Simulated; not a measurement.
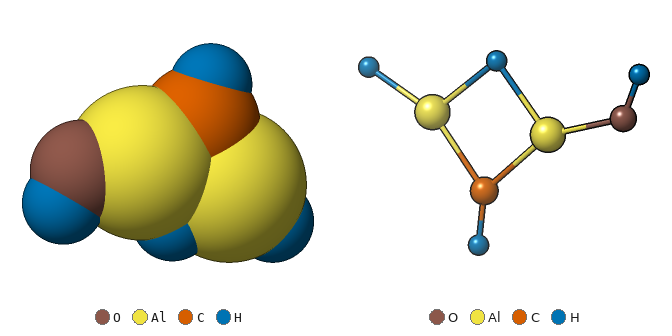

Two views of one molecule.

The geometry was computed by an optimisation with PBE0-D4/def2-TZVP. No frequency run is at hand to confirm it as a minimum.

Description:

The molecule is CH₄Al₂O. The point group is Cs. All atoms lie on one plane. Coordination, clear cases only: 1 O bent.

The PBE0-D4/def2-TZVP run behind this (8 atoms in its input) took 26 s of wall time on 2 threads of Arm Neoverse V2. The host was shared with other jobs. The program was a development build.
